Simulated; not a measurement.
A series of calculations on CH9NSi

### Relaxation

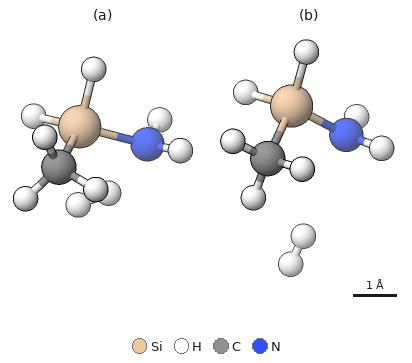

The structure of CH₉NSi (started from a transition state, displaced along its imaginary mode) before (left) and after (right) a relaxation, at one scale.

Style: ball-and-stick. Shown from a free direction.

Level of theory: RKS PBE0-D4/def2-TZVP.

The input:
```yaml
crystal:
  periodic: [false, false, false]
  atoms:
    - {symbol: Si, position_ang: [-0.649848, 0.206628, -0.011170]}
    - {symbol: H, position_ang: [0.135333, -1.631084, -0.485204]}
    - {symbol: H, position_ang: [-1.918294, -0.586296, -0.077341]}
    - {symbol: H, position_ang: [-1.117395, 1.608723, 0.009917]}
    - {symbol: C, position_ang: [0.368513, 0.041626, 1.569476]}
    - {symbol: H, position_ang: [0.336156, -1.165231, -1.073893]}
    - {symbol: N, position_ang: [0.255567, 0.236742, -1.589680]}
    - {symbol: H, position_ang: [0.045344, 0.799086, 2.293190]}
    - {symbol: H, position_ang: [0.312613, -0.941720, 2.044240]}
    - {symbol: H, position_ang: [1.422780, 0.234701, 1.350586]}
    - {symbol: H, position_ang: [1.103654, 0.784173, -1.610799]}
    - {symbol: H, position_ang: [-0.294423, 0.412554, -2.419320]}
basis:
  gaussian: {orbitals: def2-TZVP}
hamiltonian: {xc: pbe0, dispersion: d4}
relax: {f_tol: 0.005, max_steps: 200}
```

Run as
```bash
dft run in.yaml --threads 4 --pin off --events-out ev --progress --plain --max-ram 9574MiB
```

Summarise the run.

Answer. The atom that moves furthest after the best rigid fit is H2 (1.57 Å). By element the largest moves are H 1.57 Å, Si 0.59 Å, N 0.31 Å, C 0.21 Å. Near-neighbour distances that change, for instance: Si1–H2 2.054 → 4.184 Å, Si1–H6 1.996 → 3.524 Å, H6–N7 1.496 → 2.708 Å, Si1–N7 1.820 → 1.727 Å. Among the angles between lasting bonds that change: H4–Si1–N7 98.9° → 114.5°, C5–Si1–N7 117.3° → 109.3°, H3–Si1–N7 113.1° → 106.1°. Among other motions, groups turn about Si1–C5 by about 35°. Over 23 accepted moves (24 points after the start) the energy falls by 144.6 kJ/mol. The largest force component goes from 1.8 to 0.0041 eV/Å. The line search rejected the trial step at point 9 of the run, counted from 0.

### Relaxation

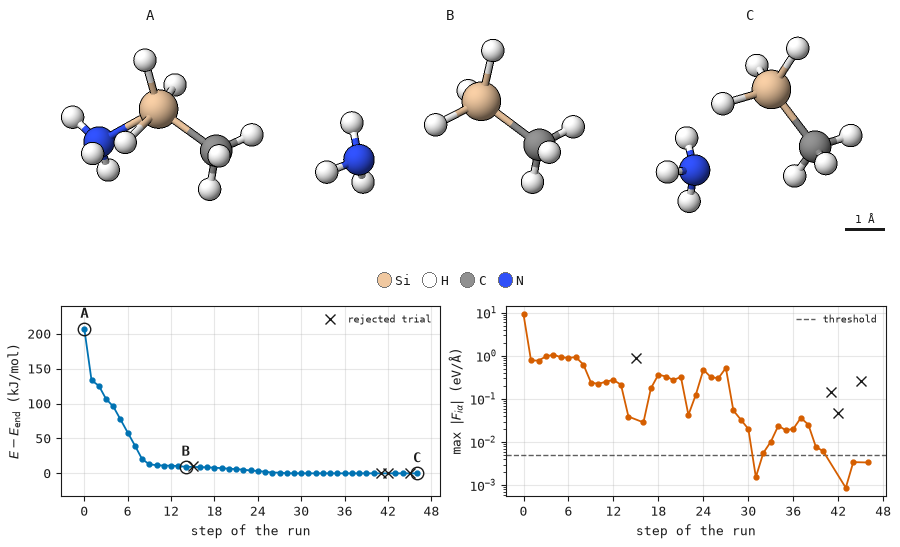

Frames of a relaxation of CH$_{9}$NSi (started from a transition state, displaced along its imaginary mode), marked on the history of the run. Style: ball-and-stick. Shown at a tilt.

Computed with RKS PBE0-D4/def2-TZVP. Set-up: force threshold 0.005 eV/Å; at most 200 steps.

### Describe the path.

An H atom moves most after the best rigid fit: 1.55 Å. Largest moves by element: H 1.55 Å, Si 0.83 Å, N 0.82 Å, C 0.11 Å. Near-neighbour distances that change, for instance: H–Si 2.045 → 3.582 Å, N–Si 1.956 → 3.391 Å, H–Si 1.744 → 1.489 Å, H–N 0.888 → 1.013 Å. Bonds break, among them: N–Si (1.96 → 3.39 Å). Among the angles between lasting bonds that change: H–Si–H 163.4° → 108.4°, H–Si–C 88.6° → 111.7°, H–Si–H 87.8° → 107.1°. After 42 accepted moves (46 points after the start) the energy has fallen by 207.1 kJ/mol. Largest force component: 9.2 eV/Å at the start, 0.0034 eV/Å at the end. The line search rejected the trial steps at points 15, 41, 42, 45 of the run, counted from 0. The forces were under the threshold at step 31 (counted from 0), but the run went on from there. From step 0 to 14: an H atom moves most (1.97 Å), energy −197.7 kJ/mol. From step 14 to 46: H atoms move most (1.13 Å), energy −9.42 kJ/mol.

```json
{"step": "0", "E − E(0), kJ/mol": "0.00", "largest force component, eV/Å": "9.1720", "note": ""}
{"step": "1", "E − E(0), kJ/mol": "-73.90", "largest force component, eV/Å": "0.7850", "note": ""}
{"step": "2", "E − E(0), kJ/mol": "-81.36", "largest force component, eV/Å": "0.7783", "note": ""}
{"step": "3", "E − E(0), kJ/mol": "-100.40", "largest force component, eV/Å": "0.9733", "note": ""}
{"step": "4", "E − E(0), kJ/mol": "-111.18", "largest force component, eV/Å": "1.0689", "note": ""}
{"step": "5", "E − E(0), kJ/mol": "-129.79", "largest force component, eV/Å": "0.9280", "note": ""}
{"step": "6", "E − E(0), kJ/mol": "-148.66", "largest force component, eV/Å": "0.9009", "note": ""}
{"step": "7", "E − E(0), kJ/mol": "-167.35", "largest force component, eV/Å": "0.9379", "note": ""}
{"step": "8", "E − E(0), kJ/mol": "-186.90", "largest force component, eV/Å": "0.6222", "note": ""}
{"step": "9", "E − E(0), kJ/mol": "-194.11", "largest force component, eV/Å": "0.2413", "note": ""}
{"step": "10", "E − E(0), kJ/mol": "-195.42", "largest force component, eV/Å": "0.2237", "note": ""}
{"step": "12", "E − E(0), kJ/mol": "-196.07", "largest force component, eV/Å": "0.2761", "note": ""}
{"step": "14", "E − E(0), kJ/mol": "-197.69", "largest force component, eV/Å": "0.0391", "note": ""}
{"step": "16", "E − E(0), kJ/mol": "-198.15", "largest force component, eV/Å": "0.0286", "note": ""}
{"step": "18", "E − E(0), kJ/mol": "-198.98", "largest force component, eV/Å": "0.3695", "note": ""}
{"step": "19", "E − E(0), kJ/mol": "-199.70", "largest force component, eV/Å": "0.3312", "note": ""}
{"step": "21", "E − E(0), kJ/mol": "-201.05", "largest force component, eV/Å": "0.3234", "note": ""}
{"step": "23", "E − E(0), kJ/mol": "-203.00", "largest force component, eV/Å": "0.1269", "note": ""}
{"step": "25", "E − E(0), kJ/mol": "-204.84", "largest force component, eV/Å": "0.3205", "note": ""}
{"step": "27", "E − E(0), kJ/mol": "-206.08", "largest force component, eV/Å": "0.5255", "note": ""}
{"step": "29", "E − E(0), kJ/mol": "-207.04", "largest force component, eV/Å": "0.0331", "note": ""}
{"step": "31", "E − E(0), kJ/mol": "-207.09", "largest force component, eV/Å": "0.0015", "note": ""}
{"step": "33", "E − E(0), kJ/mol": "-207.09", "largest force component, eV/Å": "0.0102", "note": ""}
{"step": "35", "E − E(0), kJ/mol": "-207.10", "largest force component, eV/Å": "0.0188", "note": ""}
{"step": "37", "E − E(0), kJ/mol": "-207.10", "largest force component, eV/Å": "0.0364", "note": ""}
{"step": "38", "E − E(0), kJ/mol": "-207.11", "largest force component, eV/Å": "0.0255", "note": ""}
{"step": "40", "E − E(0), kJ/mol": "-207.11", "largest force component, eV/Å": "0.0061", "note": ""}
{"step": "42", "E − E(0), kJ/mol": "-207.09", "largest force component, eV/Å": "0.0468", "note": "rejected"}
{"step": "44", "E − E(0), kJ/mol": "-207.11", "largest force component, eV/Å": "0.0034", "note": ""}
{"step": "46", "E − E(0), kJ/mol": "-207.11", "largest force component, eV/Å": "0.0034", "note": ""}
```

### Reaction

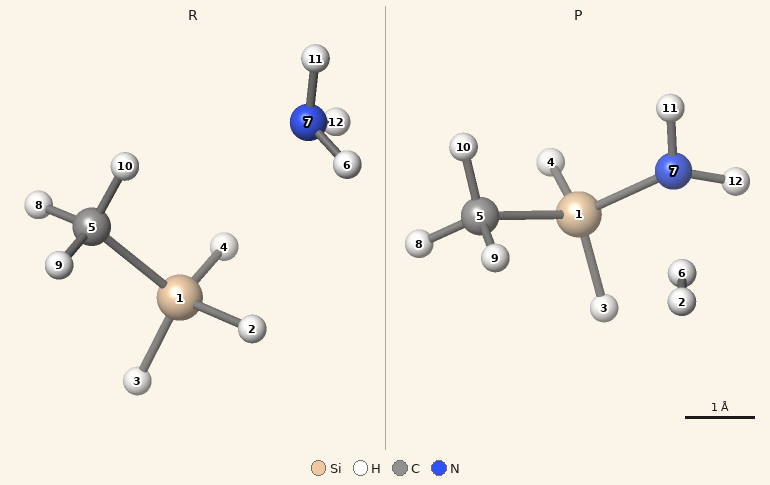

Reactant (R) and product (P) of one elementary step of CH9NSi. A ball-and-stick model, seen from a free direction.

Stationary points at PBE0-D4/def2-TZVP, single-point energies with B2PLYP (def2-TZVPP where no basis is named). The energies are electronic, without zero-point or thermal terms, and both ends are the minima reached downhill from the saddle, with any fragments still in contact.

R:
```xyz
12

Si   -1.2463   -0.3271    0.5682
H    -1.0218   -1.4981   -0.3230
H    -2.4110   -0.6558    1.4405
H    -1.6437    0.8343   -0.2739
C     0.2605    0.0533    1.6016
H     0.9864   -0.6332   -2.2154
N     1.0703    0.2984   -1.8276
H     0.0777    0.9065    2.2588
H     0.5332   -0.8024    2.2234
H     1.0921    0.2886    0.9354
H     1.9588    0.6733   -2.1362
H     0.3438    0.8621   -2.2517
```

P:
```xyz
12

Si   -0.7590    0.7740    0.0700
H     0.8483   -2.9445   -0.9778
H    -2.0571    0.0481    0.0180
H    -1.0743    2.2259    0.2489
C     0.2827    0.2246    1.5144
H     0.6755   -2.2255   -1.0979
N     0.0618    0.3949   -1.4015
H    -0.2201    0.4490    2.4585
H     0.4754   -0.8494    1.4696
H     1.2450    0.7439    1.5212
H     0.9847    0.7688   -1.5611
H    -0.4629    0.3901   -2.2621
```

Q: Predict the saddle point between them and the barrier.

A: Counted by bonded pieces, R holds CH₆Si + NH₃ and P holds CH₇NSi + H₂. From R over the saddle to P, bonds form: Si1–N7 (3.39 → 1.89 → 1.73 Å), H2–H6 (2.89 → 1.18 → 0.75 Å). Bonds break: Si1–H2 (1.49 → 1.90 → 4.18 Å), H6–N7 (1.01 → 1.19 → 2.71 Å). The saddle has one imaginary mode, 1286i cm⁻¹. With B2PLYP the barrier is 46.9 kcal/mol from R and 51.3 kcal/mol from P, and P lies 4.4 kcal/mol below R.

Saddle geometry:

```xyz
12

Si   -0.6545    0.1024    0.0344
H     0.0553   -1.6126   -0.3631
H    -1.9668   -0.5817   -0.0647
H    -1.0805    1.5598   -0.0134
C     0.3693    0.0446    1.5996
H     0.3940   -0.9492   -1.2738
N     0.2745    0.1825   -1.6066
H     0.0472    0.8127    2.3068
H     0.3207   -0.9404    2.0643
H     1.4186    0.2351    1.3549
H     1.1102    0.7576   -1.6126
H    -0.2880    0.3891   -2.4257
```

The saddle point in the same view, with dashed sticks for the bonds that form or break:

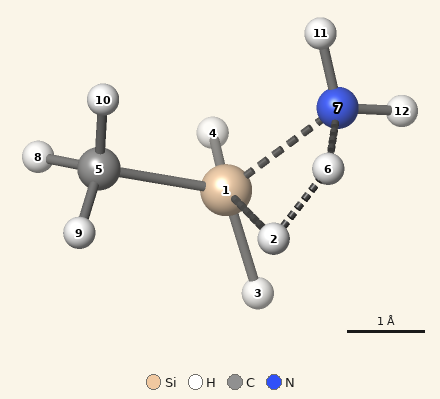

Limits of the set-up: the start holds two separate molecules, 2.8 Å apart at their closest, whose relative position is a soft coordinate.

### Reaction

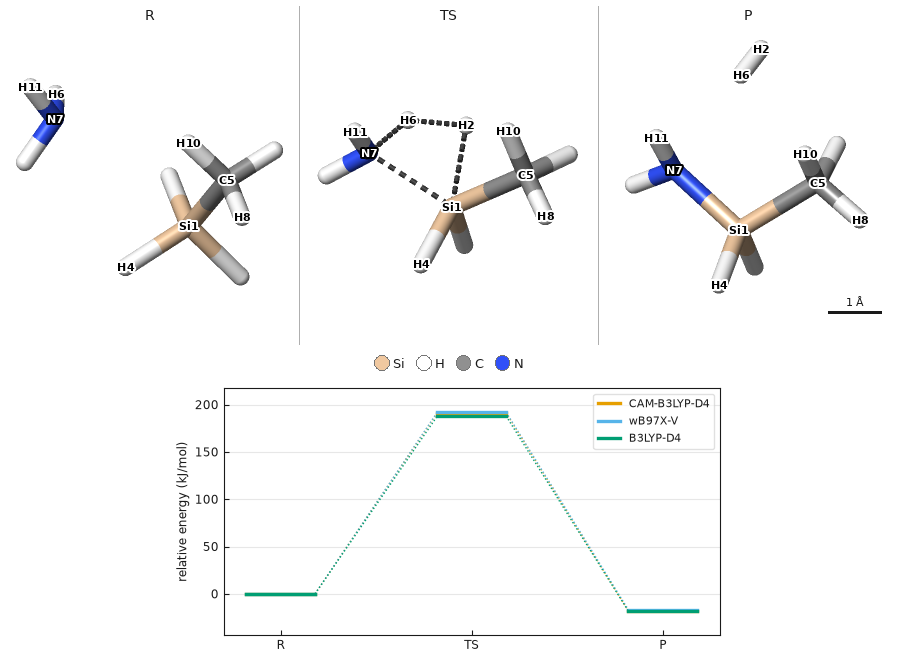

A reaction step of CH$_{9}$NSi, with its energy diagram. The picture is a stick view, seen at a tilt. Dashed sticks mark bonds that form or break.

Stationary points at PBE0-D4/def2-TZVP, single-point energies with CAM-B3LYP-D4, wB97X-V, B3LYP-D4 (def2-TZVPP where no basis is named). The energies are electronic, without zero-point or thermal terms, and both ends are the minima reached downhill from the saddle, with any fragments still in contact.

**What happens, and what does it cost?**

Counted by bonded pieces, R holds CH₆Si + NH₃ and P holds CH₇NSi + H₂. From R over the saddle to P, bonds form: N–Si (3.39 → 1.89 → 1.73 Å), H–H (2.89 → 1.18 → 0.75 Å). Bonds break: H–Si (1.49 → 1.90 → 4.18 Å), H–N (1.01 → 1.19 → 2.71 Å). The saddle has one imaginary mode, 1286i cm⁻¹. With CAM-B3LYP-D4 the barrier is 191.4 kJ/mol from R and 209.5 kJ/mol from P, and P lies 18.1 kJ/mol below R.

```tsv
level	barrier from R (kJ/mol)	barrier from P (kJ/mol)	P less R (kJ/mol)
CAM-B3LYP-D4	191.4	209.5	−18.1
wB97X-V	192.1	208.9	−16.9
B3LYP-D4	187.9	206.2	−18.3
```

Limits of the set-up: the start holds two separate molecules, 2.8 Å apart at their closest, whose relative position is a soft coordinate.

Cost: 17 timed runs behind this (inputs of 12 atoms) took 1.5 to 78 s of wall time each (median 3.4 s), on 4 threads of Arm Neoverse V1. Of these: B3LYP-D4/def2-TZVPP (3 runs), 1.5 to 1.7 s each; CAM-B3LYP-D4/def2-TZVPP (3 runs), 1.9 to 2 s each; wB97X-V/def2-TZVPP (3 runs), 5 to 5.5 s each; PBE0-D4/def2-TZVP (2 runs), 40 to 70 s each; PBE0-D4/def2-TZVP vibrational analysis (3 runs), 71 to 78 s each. Each time covers all that its run computed. The hosts were shared, so the times are rough. The program was a development build.
